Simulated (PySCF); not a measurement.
# C7H6NO2−: runs on many settings

Aim: see how C7H6NO2− (`CC(C)(C#CC#N)C(=O)[O-]`) answers to the choice of functional, basis, grid and SCF options.

Computed with PySCF 2.14.0, with density-fitted response routines of our own, on a single molecule in the gas phase. Atoms are numbered from 0 throughout.

## Step 1: Starting geometry

16 atoms, charge -1, multiplicity 1; geometry from: GFN2-xTB.

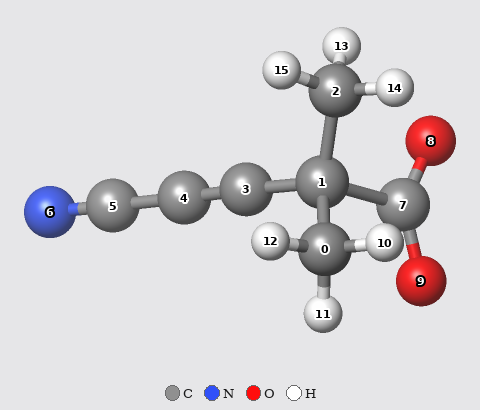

As it starts; carbon grey, nitrogen blue, oxygen red, hydrogen white, atoms numbered.

## Step 2: NMR shieldings: PBE0/pcSseg-1

What the job is given:

```
{"job": {"kind": "nmr", "xc": "PBE0", "basis": "pcSseg-1"}, "charge": -1, "multiplicity": 1}
C     -0.927333     1.254567    -0.705929
C     -0.389759     0.021995     0.017865
C     -0.940006    -0.102152     1.436584
C      1.020586    -0.020414    -0.005197
C      2.232711    -0.135638    -0.085285
C      3.577205    -0.190419    -0.129745
N      4.735626    -0.211463    -0.154278
C     -0.866616    -1.358068    -0.858662
O     -1.011525    -2.341739    -0.155582
O     -0.998929    -1.142581    -2.049883
H     -2.016300     1.245290    -0.685043
H     -0.607505     1.234091    -1.745372
H     -0.571545     2.175025    -0.236460
H     -0.637702    -1.056550     1.861879
H     -2.028330    -0.071306     1.409682
H     -0.578175     0.708306     2.074014
```

Method: GIAO PBE0/pcSseg-1 NMR shielding, non-relativistic, gas phase.

Launch:

```console
$ OMP_NUM_THREADS=1 python probes_run.py task.json out
```

The driver reads the jobs from task.json and runs them one after another.

Output:

```text
coarse grid: 14560 points
cycle   1  E = -474.6431746168  dE =  1.632e+00  |g| = 1.112e+00  |ddm| = 4.106e+00
cycle   2  E = -474.0708259140  dE =  5.723e-01  |g| = 2.012e+00  |ddm| = 3.246e+00
cycle   3  E = -474.8681972422  dE = -7.974e-01  |g| = 2.545e-01  |ddm| = 2.486e+00
cycle   4  E = -474.8800191159  dE = -1.182e-02  |g| = 1.569e-01  |ddm| = 4.117e-01
cycle   5  E = -474.8848183788  dE = -4.799e-03  |g| = 8.228e-02  |ddm| = 2.059e-01
cycle   6  E = -474.8863725527  dE = -1.554e-03  |g| = 1.046e-02  |ddm| = 7.506e-02
cycle   7  E = -474.8863903259  dE = -1.777e-05  |g| = 5.451e-03  |ddm| = 1.490e-02
cycle   8  E = -474.8863959262  dE = -5.600e-06  |g| = 2.912e-03  |ddm| = 6.661e-03
final grid: 144096 points
cycle   9  E = -474.9668926818  dE = -7.706e-06  |g| = 1.609e-02  |ddm| = 8.205e-02
cycle  10  E = -474.9667485138  dE =  1.442e-04  |g| = 3.052e-02  |ddm| = 3.899e-02
cycle  11  E = -474.9669411160  dE = -1.926e-04  |g| = 4.330e-03  |ddm| = 2.654e-02
cycle  12  E = -474.9669457849  dE = -4.669e-06  |g| = 7.009e-04  |ddm| = 3.942e-03
cycle  13  E = -474.9669458806  dE = -9.572e-08  |g| = 2.259e-04  |ddm| = 6.949e-04
cycle  14  E = -474.9669458879  dE = -7.319e-09  |g| = 1.652e-04  |ddm| = 3.547e-04
cycle  15  E = -474.9669458938  dE = -5.874e-09  |g| = 3.017e-05  |ddm| = 1.558e-04
cycle  16  E = -474.9669458940  dE = -2.019e-10  |g| = 5.357e-06  |ddm| = 3.783e-05
converged SCF energy = -474.9669458940

GIAO shielding tensors (ppm)
atom      isotropic    diamagn.    paramagn.     s11        s22        s33       span
  0 C      156.755     246.459     -89.703    140.881    147.975    181.410     40.529
  1 C      146.995     249.503    -102.509    131.676    150.770    158.537     26.861
  2 C      157.012     246.439     -89.427    141.140    148.284    181.611     40.471
  3 C       73.507     261.106    -187.599    -35.547    -32.073    288.143    323.690
  4 C      127.972     245.934    -117.962     63.313     79.564    241.038    177.725
  5 C       70.946     266.505    -195.559    -37.862    -36.913    287.613    325.475
  6 N      -15.583     345.342    -360.925   -183.440   -152.716    289.407    472.846
  7 C       25.751     245.314    -219.563    -69.246     32.654    113.845    183.091
  8 O       27.330     404.372    -377.042   -125.630     -7.913    215.532    341.162
  9 O       27.291     404.369    -377.078   -125.608     -8.052    215.534    341.142
 10 H       30.895      31.109      -0.215     27.510     28.457     36.717      9.207
 11 H       29.283      30.319      -1.036     25.880     27.990     33.978      8.099
 12 H       30.867      30.650       0.216     27.343     29.086     36.171      8.828
 13 H       29.272      30.308      -1.035     25.819     28.006     33.991      8.172
 14 H       30.918      31.109      -0.191     27.512     28.499     36.742      9.230
 15 H       30.876      30.624       0.252     27.324     29.101     36.203      8.879
```

Run time: 28 s. Hardware: 1 thread of Arm Neoverse V2, shared host; peak memory 0.89 GiB.

Shifts follow as δ = σ(reference) − σ, with reference shieldings (ppm) from runs at the same level and on the same kind of geometry: 1H TMS 31.72, 13C TMS 186.9, 15N NH3 267.7, 17O H2O 336.1. The references are single molecules in the gas phase, so shifts against H2O, NH3, PH3, H3PO4 or CFCl3 are not on the usual liquid scales and can be off by tens of ppm. Atoms listed in one row are averaged.

```csv
atoms,environment,σ (ppm),δ (ppm)
C7,carboxylate carbon,25.8,161.2
C5,nitrile carbon,70.9,116.0
C3,alkyne carbon,73.5,113.4
C4,alkyne carbon,128.0,59.0
C1,quaternary sp3 carbon α to a carbonyl,147.0,39.9
"C0, C2",methyl carbon,156.9,30.0
"H10, H11, H12, H13, H14, H15",hydrogen on a methyl carbon,30.35,1.37
N6,nitrile nitrogen,-15.6,283.3
"O8, O9",carboxylate oxygen,27.3,308.8
```

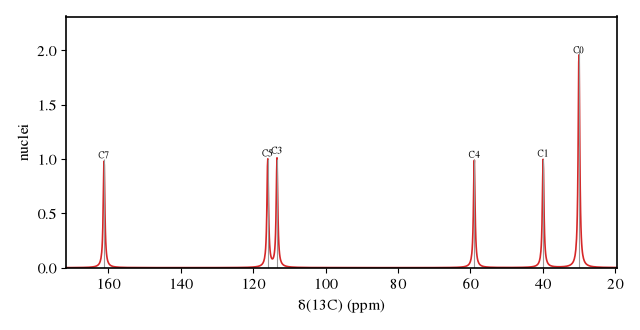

13C lines at the computed shifts, without couplings. Lines are broadened to a width of 0.52 ppm (Lorentzian).

Charges from the same density, by scheme (e):

```csv
atoms,Mulliken,IAO,Hirshfeld,ESP fit
"C0, C2",-0.12,-0.40,-0.13,-0.57
C1,-0.74,-0.08,-0.01,0.50
C3,0.46,0.10,0.03,-0.03
C4,-0.13,-0.19,-0.09,-0.39
C5,-0.14,0.15,0.05,0.55
N6,-0.31,-0.32,-0.28,-0.58
C7,0.55,0.53,0.14,0.70
"O8, O9",-0.52,-0.60,-0.37,-0.68
```

Hirshfeld charges:

C0 -0.13; C1 -0.01; C2 -0.13; C3 0.03; C4 -0.09; C5 0.05; N6 -0.28; C7 0.14; O8 -0.37; O9 -0.37; H10 0.03; H11 0.03; H12 0.02; H13 0.03; H14 0.03; H15 0.02

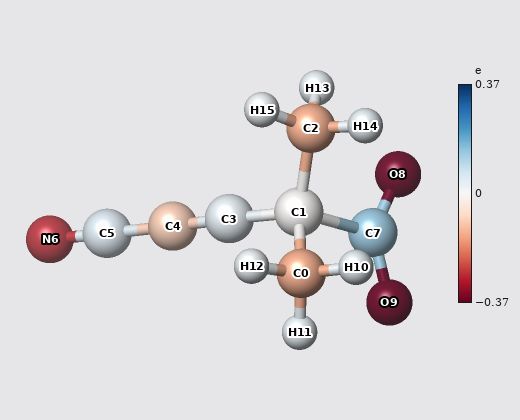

Hirshfeld charges, as colours on the atoms.

Mayer bond orders: C0–C1 1.00, C1–C2 1.00, C1–C3 1.01, C3–C4 2.08, C4–C5 1.19, C5–N6 2.88, C1–C7 0.68, C7–O8 1.79, C7–O9 1.79.

## Step 3: TDDFT and polarisability: PBE0/def2-SVPD

Settings changed since step 2:

```diff
@@ -1,2 +1,2 @@
-{"job": {"kind": "nmr", "xc": "PBE0", "basis": "pcSseg-1"}, "charge": -1, "multiplicity": 1}
+{"job": {"kind": "uv", "xc": "PBE0", "basis": "def2-SVPD", "nstates": 6, "ntriplets": 2}, "charge": -1, "multiplicity": 1}
 C     -0.927333     1.254567    -0.705929
```

Level: TDDFT PBE0/def2-SVPD, vertical, gas phase, core orbitals frozen in the response.

Output:

```text
coarse grid: 14560 points
cycle   1  E = -474.3772035328  dE =  1.550e+00  |g| = 1.066e+00  |ddm| = 2.522e+01
cycle   2  E = -473.7934329025  dE =  5.838e-01  |g| = 1.990e+00  |ddm| = 7.880e+00
cycle   3  E = -474.5998456267  dE = -8.064e-01  |g| = 2.303e-01  |ddm| = 3.478e+00
cycle   4  E = -474.6092024063  dE = -9.357e-03  |g| = 1.496e-01  |ddm| = 1.370e+00
cycle   5  E = -474.6137432248  dE = -4.541e-03  |g| = 7.447e-02  |ddm| = 4.085e-01
cycle   6  E = -474.6150782054  dE = -1.335e-03  |g| = 9.275e-03  |ddm| = 2.631e-01
cycle   7  E = -474.6150920691  dE = -1.386e-05  |g| = 5.081e-03  |ddm| = 5.599e-02
cycle   8  E = -474.6150973964  dE = -5.327e-06  |g| = 2.452e-03  |ddm| = 1.524e-02
final grid: 144096 points
cycle   9  E = -474.6940736022  dE = -1.397e-05  |g| = 1.462e-02  |ddm| = 3.309e-01
cycle  10  E = -474.6939537487  dE =  1.199e-04  |g| = 2.761e-02  |ddm| = 9.367e-02
cycle  11  E = -474.6941152915  dE = -1.615e-04  |g| = 3.935e-03  |ddm| = 5.178e-02
cycle  12  E = -474.6941192394  dE = -3.948e-06  |g| = 6.789e-04  |ddm| = 8.866e-03
cycle  13  E = -474.6941193362  dE = -9.690e-08  |g| = 2.089e-04  |ddm| = 2.336e-03
cycle  14  E = -474.6941193427  dE = -6.449e-09  |g| = 1.526e-04  |ddm| = 7.902e-04
cycle  15  E = -474.6941193478  dE = -5.150e-09  |g| = 2.909e-05  |ddm| = 3.930e-04
cycle  16  E = -474.6941193480  dE = -1.929e-10  |g| = 5.841e-06  |ddm| = 1.683e-04
converged SCF energy = -474.6941193480

Static polarisability (au): isotropic 114.053, principal 86.251 89.981 165.928

Singlet excitations
state   eV       nm        f      main configurations
  1   3.6560    339.1   0.00014   H->L 0.97
  2   4.1814    296.5   0.17257   H->L+1 0.90
  3   4.4447    278.9   0.00074   H-1->L+1 0.95
  4   4.5098    274.9   0.00089   H-1->L 0.99
  5   4.8750    254.3   0.00121   H-2->L+1 0.89
  6   4.9562    250.2   0.02307   H-2->L 0.97

Triplet excitations (Tamm-Dancoff, eV): 3.3380 3.5312
```

It took 41 s on 1 thread of Arm Neoverse V2, shared host; peak memory 1.1 GiB.

The orbitals next to the gap, with their largest atomic shares:

```csv
orbital,eV,atoms
HOMO−3,-4.51,"C4 28 %, C3 26 %, N6 18 %"
HOMO−2,-3.37,"O9 43 %, O8 43 %, C7 12 %"
HOMO−1,-2.96,"O8 43 %, O9 43 %, C7 6 %"
HOMO,-2.45,"O9 24 %, O8 24 %, C1 18 %"
LUMO,2.46,"N6 25 %, C3 24 %, C5 21 %"
LUMO+1,2.50,"C3 22 %, N6 22 %, C5 19 %"
LUMO+2,3.72,"C2 14 %, C0 14 %, C5 9 %"
```

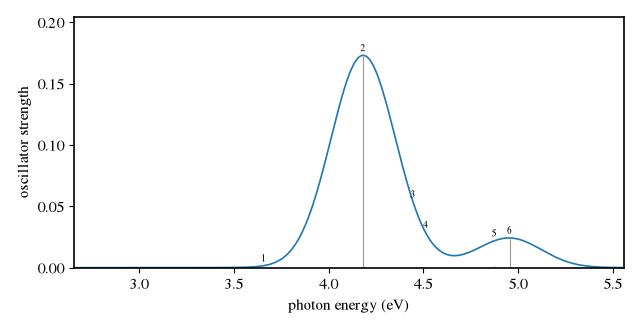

Absorption spectrum from the 6 singlet states computed; above the last one it falls off for lack of states. Lines are broadened to a width of 0.40 eV (Gaussian).

Ground-state properties from the same run:

```csv
property,computed
polarisability (Å³),16.90
HOMO–LUMO gap (eV),4.90
−ε(HOMO) (eV),2.45
```

## Step 4: Excited states and response: PBE0/STO-3G

Settings changed since step 3:

```diff
@@ -1,2 +1,2 @@
-{"job": {"kind": "uv", "xc": "PBE0", "basis": "def2-SVPD", "nstates": 6, "ntriplets": 2}, "charge": -1, "multiplicity": 1}
+{"job": {"kind": "uv", "xc": "PBE0", "basis": "STO-3G", "nstates": 25, "ntriplets": 2, "tda": false, "grid": 0, "scf": {"max_cycle": 76}}, "charge": -1, "multiplicity": 1}
 C     -0.927333     1.254567    -0.705929
```

Method: TDDFT PBE0/STO-3G, vertical, gas phase, core orbitals frozen in the response.

Output:

```text
final grid: 14560 points
cycle   1  E = -468.5452507079  dE =  2.182e+00  |g| = 9.120e-01  |ddm| = 5.910e+00
cycle   2  E = -462.8178297682  dE =  5.727e+00  |g| = 2.808e+00  |ddm| = 5.513e+00
cycle   3  E = -468.6149417568  dE = -5.797e+00  |g| = 6.646e-01  |ddm| = 5.232e+00
cycle   4  E = -468.7868479318  dE = -1.719e-01  |g| = 2.664e-01  |ddm| = 1.021e+00
cycle   5  E = -468.8145785587  dE = -2.773e-02  |g| = 1.388e-01  |ddm| = 4.425e-01
cycle   6  E = -468.8247391167  dE = -1.016e-02  |g| = 5.974e-02  |ddm| = 4.531e-01
cycle   7  E = -468.8255884244  dE = -8.493e-04  |g| = 3.838e-02  |ddm| = 1.433e-01
cycle   8  E = -468.8260619493  dE = -4.735e-04  |g| = 1.122e-02  |ddm| = 6.230e-02
cycle   9  E = -468.8260972121  dE = -3.526e-05  |g| = 1.849e-03  |ddm| = 1.585e-02
cycle  10  E = -468.8260983095  dE = -1.097e-06  |g| = 7.435e-04  |ddm| = 3.039e-03
cycle  11  E = -468.8260986483  dE = -3.388e-07  |g| = 1.070e-04  |ddm| = 1.956e-03
cycle  12  E = -468.8260986496  dE = -1.339e-09  |g| = 1.334e-04  |ddm| = 3.526e-04
cycle  13  E = -468.8260986549  dE = -5.272e-09  |g| = 3.025e-05  |ddm| = 1.961e-04
cycle  14  E = -468.8260986552  dE = -2.499e-10  |g| = 1.536e-05  |ddm| = 5.453e-05
converged SCF energy = -468.8260986552

Static polarisability (au): isotropic 58.930, principal 32.218 33.114 111.456

Singlet excitations
state   eV       nm        f      main configurations
  1   2.8185    439.9   0.00001   H-1->L 0.99
  2   2.9598    418.9   0.00006   H->L 1.00
  3   3.1488    393.8   0.00036   H->L+1 0.77, H-2->L+1 0.21
  4   3.2262    384.3   0.00010   H-2->L 0.99
  5   3.3875    366.0   0.00103   H-2->L+1 0.78, H->L+1 0.21
  6   4.3555    284.7   0.33128   H-1->L+1 0.94
  7   6.1006    203.2   0.00005   H-4->L 0.72, H-3->L+1 0.26
  8   6.3332    195.8   0.00001   H->L+2 0.88, H->L+4 0.10
  9   6.4966    190.8   0.00140   H-3->L+1 0.73, H-4->L 0.26
 10   6.5214    190.1   0.06270   H-4->L+1 0.47, H-3->L 0.47
 11   6.9738    177.8   0.02096   H-1->L+2 0.88
 12   7.8422    158.1   0.00746   H-5->L 0.97
 13   7.9071    156.8   0.00236   H-5->L+1 0.84, H-2->L+2 0.12
 14   8.2969    149.4   0.00172   H->L+4 0.67, H-2->L+2 0.12
 15   8.4085    147.5   0.00048   H-1->L+3 0.94
 16   8.5795    144.5   0.00015   H->L+3 1.00
 17   8.6228    143.8   0.00058   H-2->L+4 0.73, H-2->L+2 0.17
 18   8.7460    141.8   0.00789   H-6->L 0.94
 19   8.8149    140.7   0.03386   H-6->L+1 0.44, H-1->L+4 0.35, H-2->L+3 0.15
 20   8.8445    140.2   0.00186   H-2->L+3 0.77, H-6->L+1 0.21
 21   8.9557    138.4   0.32893   H-1->L+4 0.39, H-6->L+1 0.28, H-4->L+1 0.08
 22   8.9729    138.2   0.01925   H-8->L 0.90
 23   9.1056    136.2   0.00068   H-7->L 0.59, H-10->L 0.26
 24   9.2926    133.4   0.12780   H-7->L+1 0.73
 25   9.3498    132.6   0.00684   H-10->L 0.34, H-7->L 0.29, H-8->L+1 0.11

Triplet excitations (Tamm-Dancoff, eV): 2.6777 2.7120
```

Run time: 5.7 s. Hardware: 1 thread of Arm Neoverse V2, shared host; peak memory 0.62 GiB.

The run ended normally, but its values are not to be used for the molecule: grid level 0 is too coarse; the basis STO-3G is minimal. Its HOMO lies at 2.73 eV, against -2.45 eV in step 3 (PBE0/def2-SVPD), a different level, so the two don't compare directly.

(Continued in part 2 of 2.)
